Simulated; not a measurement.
# WC: from a guess to a relaxed structure, part 2 of 3

Where does this trial cell of WC go when cell and atoms are let free?

DFT PBE, scalar-relativistic, plane waves, PAW. Earlier steps stand in the parts before.

### 3 Rough relaxation on the coarse mesh

Contents of input.yaml:

```yaml
crystal:
  lattice:
    - [0.0, 3.17592181, 3.17592181]
    - [3.17592181, 0.0, 3.17592181]
    - [3.17592181, 3.17592181, 0.0]
  atoms:
    - { symbol: W, position: [0.5, 0.5, 0.5] }
    - { symbol: W, position: [0.75, 0.75, 0.75] }
    - { symbol: C, position: [0.0, 0.0, 0.0] }
    - { symbol: C, position: [0.25, 0.25, 0.25] }
basis:
  ecutwfc: 420
kpoints:
  mp_grid: { grid: [6, 6, 6] }
hamiltonian:
  xc: pbe
scf:
  occupations: { method: gaussian, width: 0.1 }
  lower_state_search: "off"
output:
  forces: true
  stress: true
  eigenvalues: true
relax:
  adjacent_minimum: "off"
  f_tol: 0.04
  max_steps: 70
  cell: { stress_tol: 0.4 }
```

Started as:

```sh
$ dft run input.yaml --threads 1 --pin off --max-ram 2048MiB --backend cpu --events-out ev --progress --plain --runs-dir out
```

Output:

```text
Warning: RAYON_NUM_THREADS=1 ignored (pool sized by the plan → 1); use --threads N
Engine: dft, x86_64-unknown-linux-gnu
Pseudopotentials: kind: paw
Pseudopotential: W, paw, valence charge 14, recommended cutoff 420 eV (normal), W.paw
Pseudopotential: C, paw, valence charge 4, recommended cutoff 420 eV (normal), C.paw
Functional definition: PBE
  parameter kappa = 0.804
  parameter beta = 0.06672455060314922
  exchange = pbe_x(kappa = kappa, mu = beta*pi^2/3)
  correlation = pbe_c(beta = beta)
Crystal: 4 atoms, lattice volume = 64.068 Å³
Basis set: ecut = 420 eV, 1243 PW (Γ), exchange–correlation on 64×64×64 points (8 copies of the dense FFT grid, shifted against one another)
Bands: 22, of which v1, the nominal top of the filled ones, is band 18 counted from 1 (17 counted from 0)
Symmetry: 48 space group operations
Space group: Fd-3m (ITA 227), of the structure as read, at distance tolerance 4.0e-5 Å
k-points: 16 of 216
Non-local potential: W, projectors of the file, l = 0: 3, l = 1: 2, l = 2: 2, l = 3: 1
Non-local potential: C, projectors of the file, l = 0: 2, l = 1: 2, l = 2: 1
PAW form: soft (Blöchl's): semilocal exchange-correlation on the pseudo side does not see the compensation charge
PAW one-centre angular grid: W, 590 points (default); XC on 64 Gauss nodes
PAW one-centre angular grid: C, 110 points (default); XC on 64 Gauss nodes
Initial density: superposition of atomic densities (neutral atoms: chi_scale 0, normalization atom), corrected by the library's trained network
Initial wavefunctions: pseudopotential atomic-orbital guess
Functional: x = pbe(κ = 0.804, μ = 0.2195149727645171), c = pbe(β = 0.06672455060314922)
SCF iter   1: F=—  HF=-21259.869838 eV  |F-HF|=—  |Δ(HF+E_count)|=         —  Δρ=5.28e-3  dr2=3.78e-2  ethr=1.77e-3  ⟨swp⟩=4.2  Hψ=1434  notcnv=0
preconditioner: auto → none  [insulator: Δε(μ)=0.113 eV  Ē_g=4.837 eV  σ=0.100 eV  W_gap=0.56  n_scr=14 (ndim 8)  ℏωp=20.7 eV  f_vac=0.000  D(μ)=2.61/eV (n_scr^D=14)  ε∞_Penn≈19.4]
SCF iter   2: F=—  HF=-21259.867468 eV  |F-HF|=—  |Δ(HF+E_count)|=   2.37e-3  Δρ=1.72e-3  dr2=7.92e-4  ethr=1.05e-4  ⟨swp⟩=1.2  Hψ=493  notcnv=0
SCF iter   3: F=—  HF=-21259.868176 eV  |F-HF|=—  |Δ(HF+E_count)|=   7.08e-4  Δρ=7.18e-4  dr2=1.17e-4  ethr=2.20e-6  ⟨swp⟩=2.3  Hψ=494  notcnv=0
SCF iter   4: F=—  HF=-21259.868360 eV  |F-HF|=—  |Δ(HF+E_count)|=   1.84e-4  Δρ=5.77e-5  dr2=9.90e-7  ethr=3.26e-7  ⟨swp⟩=2.0  Hψ=503  notcnv=0
SCF iter   5: F=—  HF=-21259.868364 eV  |F-HF|=—  |Δ(HF+E_count)|=   4.28e-6  Δρ=1.19e-5  dr2=3.32e-8  ethr=2.75e-9  ⟨swp⟩=2.0  Hψ=612  notcnv=0
SCF iter   6: F=-21259.868364 eV  HF=-21259.868364 eV  |F-HF|=3.57e-10  |Δ(HF+E_count)|=   4.03e-8  Δρ=1.50e-6  dr2=5.21e-10  ethr=9.21e-11  ⟨swp⟩=2.0  Hψ=1182  notcnv=0
SCF 1 converged in 6 iterations: F = -21259.868364 eV  dr2 = 5.21e-10
relax step   1: F+E_penalty+E_count = -21259.86836437 eV  Δ(F+E_penalty+E_count) = +0.000e0 eV  max|allowed force component| = 5.898e-17 eV/Å  Δτ_max = 0.0000 Å  P = -37.278 GPa  Ω = 64.068 Å³  (6 SCF iters, dr2 threshold 1.00e-7 eV, accepted)
Crystal: 4 atoms, lattice volume = 55.147 Å³
Basis set: ecut = 420 eV, 1067 PW (Γ), exchange–correlation on 64×64×64 points (8 copies of the dense FFT grid, shifted against one another)
Initial density: handed on by an earlier stage of this run
Initial wavefunctions: those handed on with the density
iter 1 solved again at ethr=1.06e-4 eV; its pass at ethr=3.10e-3 eV (dr2=3.81e-2 eV) is discarded
SCF iter   1: F=—  HF=-21261.662118 eV  |F-HF|=—  |Δ(HF+E_count)|=         —  Δρ=6.92e-3  dr2=3.75e-2  ethr=1.06e-4  ⟨swp⟩=1.1  Hψ=2175  notcnv=0
preconditioner: auto → Kerker (q_TF=auto, 2.541 Å⁻¹)  [metal: Δε(μ)=0.025 eV  Ē_g=5.471 eV  σ=0.100 eV  W_gap=0.14  n_scr=14 (ndim 8)  ℏωp=22.4 eV  f_vac=0.000  D(μ)=1.37/eV (n_scr^D=14)]
SCF iter   2: F=—  HF=-21261.659400 eV  |F-HF|=—  |Δ(HF+E_count)|=   2.72e-3  Δρ=3.83e-3  dr2=9.28e-3  ethr=1.04e-4  ⟨swp⟩=1.1  Hψ=353  notcnv=0
preconditioner: auto → none  [insulator: Δε(μ)=0.182 eV  Ē_g=5.481 eV  σ=0.100 eV  W_gap=0.54  n_scr=14 (ndim 8)  ℏωp=22.4 eV  f_vac=0.000  D(μ)=1.46/eV (n_scr^D=14)  ε∞_Penn≈17.6]
SCF iter   3: F=—  HF=-21261.658534 eV  |F-HF|=—  |Δ(HF+E_count)|=   8.66e-4  Δρ=3.79e-4  dr2=6.56e-5  ethr=2.58e-5  ⟨swp⟩=2.0  Hψ=449  notcnv=0
SCF iter   4: F=—  HF=-21261.658541 eV  |F-HF|=—  |Δ(HF+E_count)|=   6.82e-6  Δρ=8.64e-5  dr2=3.29e-6  ethr=1.82e-7  ⟨swp⟩=2.4  Hψ=583  notcnv=0
iter 5 did not close the SCF: its close was put off for the readings that it lacked (scf_convergence_deferred on its scf_iter line)
SCF iter   5: F=-21261.658541 eV  HF=-21261.658541 eV  |F-HF|=4.74e-8  |Δ(HF+E_count)|=   1.87e-7  Δρ=1.42e-5  dr2=1.06e-7  ethr=9.13e-9  ⟨swp⟩=2.0  Hψ=545  notcnv=0
SCF iter   6: F=-21261.658541 eV  HF=-21261.658541 eV  |F-HF|=1.31e-10  |Δ(HF+E_count)|=   2.99e-9  Δρ=1.21e-6  dr2=1.82e-10  ethr=2.94e-10  ⟨swp⟩=2.1  Hψ=1230  notcnv=0
SCF 2 converged in 6 iterations: F = -21261.658541 eV  dr2 = 1.82e-10
relax step   2: F+E_penalty+E_count = -21261.65854084 eV  Δ(F+E_penalty+E_count) = -1.790e0 eV  max|allowed force component| = 7.957e-16 eV/Å  Δτ_max = 0.0000 Å  P = -24.439 GPa  Ω = 55.147 Å³  energy of the carried Pulay correction = +9.989e-3 eV  (6 SCF iters, dr2 threshold 4.00e-7 eV, accepted)
Crystal: 4 atoms, lattice volume = 47.096 Å³
Basis set: ecut = 420 eV, 941 PW (Γ), exchange–correlation on 64×64×64 points (8 copies of the dense FFT grid, shifted against one another)
iter 1 solved again at ethr=9.64e-5 eV; its pass at ethr=3.10e-3 eV (dr2=3.47e-2 eV) is discarded
SCF iter   1: F=—  HF=-21262.256155 eV  |F-HF|=—  |Δ(HF+E_count)|=         —  Δρ=7.82e-3  dr2=3.46e-2  ethr=9.64e-5  ⟨swp⟩=1.2  Hψ=2274  notcnv=0
preconditioner: auto → none  [insulator: Δε(μ)=0.277 eV  Ē_g=6.278 eV  σ=0.100 eV  W_gap=0.89  n_scr=14 (ndim 8)  ℏωp=24.2 eV  f_vac=0.000  D(μ)=0.56/eV (n_scr^D=0)  ε∞_Penn≈15.9]
SCF iter   2: F=—  HF=-21262.250359 eV  |F-HF|=—  |Δ(HF+E_count)|=   5.80e-3  Δρ=3.04e-3  dr2=2.17e-3  ethr=9.62e-5  ⟨swp⟩=2.2  Hψ=488  notcnv=0
SCF iter   3: F=—  HF=-21262.250687 eV  |F-HF|=—  |Δ(HF+E_count)|=   3.28e-4  Δρ=7.99e-4  dr2=1.11e-4  ethr=6.02e-6  ⟨swp⟩=2.3  Hψ=565  notcnv=0
SCF iter   4: F=—  HF=-21262.250765 eV  |F-HF|=—  |Δ(HF+E_count)|=   7.82e-5  Δρ=8.55e-5  dr2=1.27e-6  ethr=3.07e-7  ⟨swp⟩=2.0  Hψ=570  notcnv=0
iter 5 did not close the SCF: its close was put off for the readings that it lacked (scf_convergence_deferred on its scf_iter line)
SCF iter   5: F=-21262.250766 eV  HF=-21262.250766 eV  |F-HF|=4.80e-9  |Δ(HF+E_count)|=   1.07e-6  Δρ=1.31e-5  dr2=3.98e-8  ethr=3.52e-9  ⟨swp⟩=2.6  Hψ=639  notcnv=0
SCF iter   6: F=-21262.250766 eV  HF=-21262.250766 eV  |F-HF|=7.28e-11  |Δ(HF+E_count)|=   5.65e-9  Δρ=7.89e-7  dr2=8.61e-11  ethr=1.11e-10  ⟨swp⟩=2.0  Hψ=1045  notcnv=0
SCF 3 converged in 6 iterations: F = -21262.250766 eV  dr2 = 8.61e-11
relax step   3: F+E_penalty+E_count = -21262.25076643 eV  Δ(F+E_penalty+E_count) = -5.922e-1 eV  max|allowed force component| = 3.423e-16 eV/Å  Δτ_max = 0.0000 Å  P = +5.801 GPa  Ω = 47.096 Å³  energy of the carried Pulay correction = +2.039e-2 eV  (6 SCF iters, dr2 threshold 4.00e-7 eV, accepted)
Crystal: 4 atoms, lattice volume = 48.452 Å³
iter 1 solved again at ethr=3.55e-6 eV; its pass at ethr=3.10e-3 eV (dr2=1.28e-3 eV) is discarded
SCF iter   1: F=—  HF=-21262.267180 eV  |F-HF|=—  |Δ(HF+E_count)|=         —  Δρ=1.50e-3  dr2=1.13e-3  ethr=3.55e-6  ⟨swp⟩=2.2  Hψ=2229  notcnv=0
preconditioner: auto → none  [insulator: Δε(μ)=0.293 eV  Ē_g=6.146 eV  σ=0.100 eV  W_gap=0.93  n_scr=14 (ndim 8)  ℏωp=23.9 eV  f_vac=0.000  D(μ)=0.59/eV (n_scr^D=0)  ε∞_Penn≈16.1]
SCF iter   2: F=—  HF=-21262.266966 eV  |F-HF|=—  |Δ(HF+E_count)|=   2.15e-4  Δρ=5.98e-4  dr2=9.30e-5  ethr=3.15e-6  ⟨swp⟩=2.3  Hψ=514  notcnv=0
SCF iter   3: F=—  HF=-21262.266982 eV  |F-HF|=—  |Δ(HF+E_count)|=   1.59e-5  Δρ=1.37e-4  dr2=3.88e-6  ethr=2.58e-7  ⟨swp⟩=2.8  Hψ=531  notcnv=0
iter 4 did not close the SCF: its close was put off for the readings that it lacked (scf_convergence_deferred on its scf_iter line)
SCF iter   4: F=-21262.266984 eV  HF=-21262.266984 eV  |F-HF|=4.03e-8  |Δ(HF+E_count)|=   2.38e-6  Δρ=1.83e-5  dr2=6.98e-8  ethr=1.08e-8  ⟨swp⟩=2.1  Hψ=586  notcnv=0
iter 5 did not close the SCF: its close was put off for the readings that it lacked (scf_convergence_deferred on its scf_iter line)
SCF iter   5: F=-21262.266984 eV  HF=-21262.266984 eV  |F-HF|=5.46e-11  |Δ(HF+E_count)|=   5.50e-8  Δρ=2.79e-6  dr2=1.67e-9  ethr=1.94e-10  ⟨swp⟩=2.6  Hψ=654  notcnv=0
SCF iter   6: F=-21262.266984 eV  HF=-21262.266984 eV  |F-HF|=1.09e-11  |Δ(HF+E_count)|=  4.18e-10  Δρ=1.99e-7  dr2=6.36e-12  ethr=4.65e-12  ⟨swp⟩=1.0  Hψ=900  notcnv=0
SCF 4 converged in 6 iterations: F = -21262.266984 eV  dr2 = 6.36e-12
relax step   4: F+E_penalty+E_count = -21262.26698398 eV  Δ(F+E_penalty+E_count) = -1.622e-2 eV  max|allowed force component| = 2.972e-16 eV/Å  Δτ_max = 0.0000 Å  P = -1.356 GPa  Ω = 48.452 Å³  energy of the carried Pulay correction = +1.853e-2 eV  (6 SCF iters, dr2 threshold 4.00e-7 eV, accepted)
Crystal: 4 atoms, lattice volume = 48.181 Å³
iter 1 solved again at ethr=1.92e-7 eV; its pass at ethr=3.10e-3 eV (dr2=6.90e-5 eV) is discarded
SCF iter   1: F=—  HF=-21262.268519 eV  |F-HF|=—  |Δ(HF+E_count)|=         —  Δρ=2.92e-4  dr2=4.31e-5  ethr=1.92e-7  ⟨swp⟩=2.1  Hψ=2022  notcnv=0
preconditioner: auto → none  [insulator: Δε(μ)=0.302 eV  Ē_g=6.171 eV  σ=0.100 eV  W_gap=0.94  n_scr=14 (ndim 8)  ℏωp=23.9 eV  f_vac=0.000  D(μ)=0.59/eV (n_scr^D=0)  ε∞_Penn≈16.0]
SCF iter   2: F=—  HF=-21262.268511 eV  |F-HF|=—  |Δ(HF+E_count)|=   7.63e-6  Δρ=1.17e-4  dr2=3.47e-6  ethr=1.20e-7  ⟨swp⟩=2.2  Hψ=495  notcnv=0
iter 3 did not close the SCF: its close was put off for the readings that it lacked (scf_convergence_deferred on its scf_iter line)
SCF iter   3: F=-21262.268512 eV  HF=-21262.268512 eV  |F-HF|=7.15e-8  |Δ(HF+E_count)|=   3.21e-7  Δρ=2.69e-5  dr2=1.55e-7  ethr=9.64e-9  ⟨swp⟩=2.8  Hψ=538  notcnv=0
iter 4 did not close the SCF: its close was put off for the readings that it lacked (scf_convergence_deferred on its scf_iter line)
SCF iter   4: F=-21262.268512 eV  HF=-21262.268512 eV  |F-HF|=1.16e-9  |Δ(HF+E_count)|=   8.78e-8  Δρ=3.48e-6  dr2=2.67e-9  ethr=4.29e-10  ⟨swp⟩=2.4  Hψ=612  notcnv=0
iter 5 did not close the SCF: its close was put off for the readings that it lacked (scf_convergence_deferred on its scf_iter line)
SCF iter   5: F=-21262.268512 eV  HF=-21262.268512 eV  |F-HF|=3.64e-12  |Δ(HF+E_count)|=   1.87e-9  Δρ=4.95e-7  dr2=6.18e-11  ethr=7.43e-12  ⟨swp⟩=2.6  Hψ=606  notcnv=0
SCF iter   6: F=-21262.268512 eV  HF=-21262.268512 eV  |F-HF|=0.00e0  |Δ(HF+E_count)|=  1.46e-11  Δρ=4.32e-8  dr2=3.88e-13  ethr=1.00e-12  ⟨swp⟩=1.0  Hψ=768  notcnv=0
SCF 5 converged in 6 iterations: F = -21262.268512 eV  dr2 = 3.88e-13
relax step   5: F+E_penalty+E_count = -21262.26851183 eV  Δ(F+E_penalty+E_count) = -1.528e-3 eV  max|allowed force component| = 3.701e-16 eV/Å  Δτ_max = 0.0000 Å  P = -0.006 GPa  Ω = 48.181 Å³  energy of the carried Pulay correction = +1.890e-2 eV  (6 SCF iters, dr2 threshold 4.00e-7 eV, accepted)
Basis set: ecut = 420 eV, 941 PW (Γ), exchange–correlation on 60×60×60 points (8 copies of the dense FFT grid, shifted against one another)
Initial wavefunctions: pseudopotential atomic-orbital guess (no wavefunctions were taken with the density)
iter 1 solved again at ethr=5.78e-8 eV; its pass at ethr=3.10e-3 eV (dr2=2.08e-5 eV) is discarded
SCF iter   1: F=—  HF=-21262.261815 eV  |F-HF|=—  |Δ(HF+E_count)|=         —  Δρ=5.73e-4  dr2=2.48e-5  ethr=5.78e-8  ⟨swp⟩=3.2  Hψ=2365  notcnv=0
preconditioner: auto → none  [insulator: Δε(μ)=0.303 eV  Ē_g=6.173 eV  σ=0.100 eV  W_gap=0.94  n_scr=14 (ndim 8)  ℏωp=23.9 eV  f_vac=0.000  D(μ)=0.59/eV (n_scr^D=0)  ε∞_Penn≈16.0]
SCF iter   2: F=—  HF=-21262.261838 eV  |F-HF|=—  |Δ(HF+E_count)|=   2.26e-5  Δρ=2.81e-4  dr2=4.53e-6  ethr=5.78e-8  ⟨swp⟩=2.2  Hψ=467  notcnv=0
SCF iter   3: F=—  HF=-21262.261855 eV  |F-HF|=—  |Δ(HF+E_count)|=   1.68e-5  Δρ=3.46e-5  dr2=1.26e-7  ethr=1.26e-8  ⟨swp⟩=2.5  Hψ=618  notcnv=0
SCF iter   4: F=—  HF=-21262.261854 eV  |F-HF|=—  |Δ(HF+E_count)|=   8.71e-7  Δρ=4.25e-6  dr2=1.90e-9  ethr=3.49e-10  ⟨swp⟩=2.0  Hψ=495  notcnv=0
iter 5 did not close the SCF: its close was put off for the readings that it lacked (scf_convergence_deferred on its scf_iter line)
SCF iter   5: F=-21262.261854 eV  HF=-21262.261854 eV  |F-HF|=3.64e-12  |Δ(HF+E_count)|=   2.34e-9  Δρ=3.83e-7  dr2=2.92e-11  ethr=5.26e-12  ⟨swp⟩=2.1  Hψ=532  notcnv=0
SCF iter   6: F=-21262.261854 eV  HF=-21262.261854 eV  |F-HF|=1.82e-11  |Δ(HF+E_count)|=  2.55e-11  Δρ=4.93e-8  dr2=1.19e-12  ethr=1.00e-12  ⟨swp⟩=2.0  Hψ=978  notcnv=0
SCF 6 converged in 6 iterations: F = -21262.261854 eV  dr2 = 1.19e-12
relax step   6: F+E_penalty+E_count = -21262.26185407 eV  Δ(F+E_penalty+E_count) = +6.658e-3 eV  max|allowed force component| = 2.024e-16 eV/Å  Δτ_max = 0.0000 Å  P = -0.214 GPa  Ω = 48.181 Å³  stress off target by 2.14e-1 GPa  SCF on the basis re-selected at this cell (its energy is not comparable with the rows above)  (6 SCF iters)
basis re-selected at this cell: Δ(F+E_penalty+E_count) = +6.658e-3 eV, ΔP = -0.207 GPa vs the last step (what re-selecting the basis moved, of the pressure what is left beyond the Pulay correction that the steps carried, after the strain that the cell walked since its last selection, with what the two solves' SCF thresholds leave and, on support functions, any second-order correction that the steps lacked; it is no measure of the basis error at this ecutwfc). The dense FFT grid was sized anew with the basis: this SCF ran on 30×30×30 points, the steps before it on 32×32×32, so part of this shift can come from that change (see relax.cell in the input reference). This SCF's stress stands 2.14e-1 GPa from its target on what of the cell is left free (relax.cell.stress_tol is 4.00e-1 GPa) and its largest allowed force component is 2.02e-16 eV/Å (relax.f_tol is 4.00e-2 eV/Å): within both
SCF converged after 6 iterations
Free energy (F): -21262.261854 eV
Harris-Foulkes:  -21262.261854 eV  (|F-HF|=1.82e-11)
Internal energy: -21262.258905 eV  (E = F + TS)
E sigma→0 (E₀):  -21262.260380 eV
Entropy (-TS):   -0.002949 eV (-0.737 meV/atom)
Fermi energy:    17.767284 eV
--- Per-component energies (eV) ---
  E_band       = -208.474990
  E_kinetic    = 1060.606918
  E_local      = -1644.419695  (includes V_loc(G=0)·N_el)
  E_nonlocal   = 60.223645
  E_hartree    = 583.157619
  E_xc         = -625.082233
  E_vxc        = -590.306218  (∫ρ·V_xc dr)
  E_paw        = -17321.663727  (= ΣΔE_a)
  E_vpaw       = -260.894773  (= ΣTr[D̂ρ^β])
  E_aug_tail   = -0.000155  (compensation charges beyond the density's cutoff)
  E_ewald      = -3375.081276
  E_smearing   = -0.002949  (= −TS)
  E_closure    = 0.000000  (closes the sum)
  Σ components = -21262.261854   (vs F -21262.261854, Δ=0.00e0)
--- Forces (eV/Å), atoms counted from 1 ---
  atom   1  W      0.00000000     0.00000000     0.00000000
  atom   2  W     -0.00000000    -0.00000000    -0.00000000
  atom   3  C      0.00000000     0.00000000    -0.00000000
  atom   4  C     -0.00000000    -0.00000000     0.00000000
  max |Σ_I F_I| component: 2.27e-16 eV/Å
--- Stress (GPa, compression-positive) ---
       -0.213795      -0.000000       0.000000
        0.000000      -0.213795       0.000000
       -0.000000       0.000000      -0.213795
  P = ⅓ Tr σ = -0.2138 GPa (-2.138 kbar)
--- Band table (eV; the first three rows and the last of 16) ---
  k-point 0: bands = ["-56.2030", "-55.8503", "-20.8857", "-20.8857", "-20.8857", "-19.9049", "-19.9049", "-19.9049", "3.8539", "10.8827", "13.0665", "13.0665", "13.0665", "14.3654", "14.3654", "14.8201", "14.8201", "14.8201", "18.7924", "19.1300", "19.1300", "19.1300"]
  k-point 1: bands = ["-56.1859", "-55.8679", "-20.9162", "-20.9162", "-20.8848", "-19.9118", "-19.8723", "-19.8723", "4.2174", "9.9805", "12.5360", "12.5360", "13.3764", "14.6094", "14.7646", "14.7646", "15.3581", "15.3581", "18.8373", "19.2494", "19.2494", "20.5355"]
  k-point 2: bands = ["-56.1441", "-55.9109", "-20.9721", "-20.9721", "-20.8864", "-19.9214", "-19.8125", "-19.8125", "5.1402", "8.5357", "12.0933", "12.0933", "12.6998", "14.5698", "14.5698", "16.1620", "16.9853", "16.9853", "18.2857", "19.6025", "19.6025", "20.4681"]
  k-point 15: bands = ["-56.0282", "-56.0282", "-21.1166", "-21.1166", "-20.4070", "-20.4070", "-19.6663", "-19.6663", "6.7254", "6.7254", "12.2470", "12.2470", "14.2458", "14.2458", "15.6721", "15.6721", "16.7761", "16.7761", "17.9870", "17.9870", "19.4313", "19.4313"]
--- Relaxed structure (5 steps of the walk, 5 accepted, 1 SCFs on fresh bases) ---
  F+E_penalty+E_count = -21262.26185407 eV   max|allowed force component| = 2.024e-16 eV/Å   (the final SCF, on the basis selected at the relaxed cell)
  cell:  # Å, volume = 48.1806 Å³
    - [-1.6305190518191373e-33, 2.8881112822048016, 2.8881112822048016]
    - [2.8881112822048016, -6.331397813887359e-34, 2.8881112822048016]
    - [2.8881112822048016, 2.8881112822048016, 9.65533192639707e-34]
  atoms:
    - { symbol: W, position: [0.5, 0.5, 0.5] }
    - { symbol: W, position: [0.75, 0.75, 0.75] }
    - { symbol: C, position: [-6.561808516846941e-34, -3.7662147556608645e-34, 7.758453720936051e-34] }
    - { symbol: C, position: [0.25, 0.25, 0.25] }
```

It took 7.7 s on 1 thread of Intel Xeon Platinum 8375C at 2.90GHz (Ice Lake), shared host; peak memory 0.39 GiB.

Relaxation path:

```
step  E - E(step 1) (eV/cell)  largest force component (eV/Å)  pressure (GPa)  volume (Å³)
   1                   0.0000                          0.0000          -37.28        64.07
   2                  -1.7902                          0.0000          -24.44        55.15
   3                  -2.3824                          0.0000            5.80        47.10
   4                  -2.3986                          0.0000           -1.36        48.45
   5                  -2.4001                          0.0000           -0.01        48.18
   6                  -2.3935                          0.0000           -0.21        48.18
```

Step 1 is the start. Step 6 repeats the geometry before it on a plane-wave basis chosen anew for that cell, so its energy need not be comparable with the rows above.

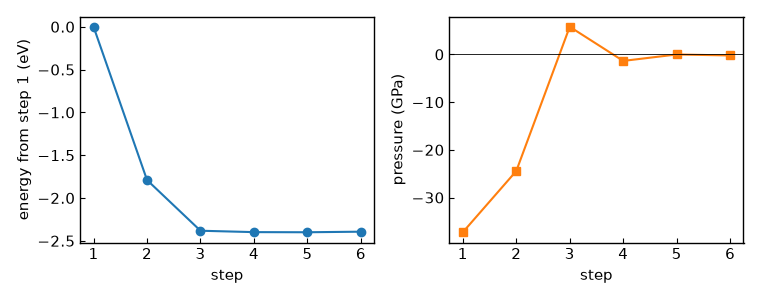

Energy and pressure along the relaxation.

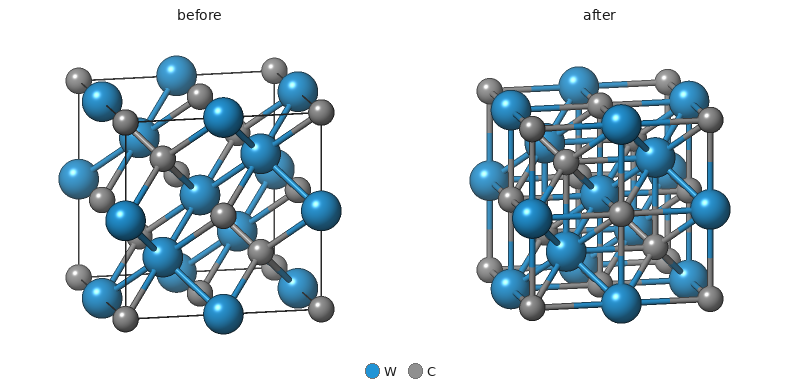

Before and after, at one scale.

Lengths and angles in the start's conventional setting:

|  | before | after | change |
| --- | --- | --- | --- |
| a (Å) | 6.352 | 5.776 | -9.1 % |
| b (Å) | 6.352 | 5.776 | -9.1 % |
| c (Å) | 6.352 | 5.776 | -9.1 % |
| volume (Å³/atom) | 16.02 | 12.05 | -24.8 % |
| shortest distance (Å) | 2.750 | 2.501 | -9.1 % |
| space group (0.01 Å) | Fd-3m | Fd-3m | same |

The run keeps the 48 symmetry operations of the start, so it could not have lowered the symmetry.

(Part 2 of 3 ends here.)
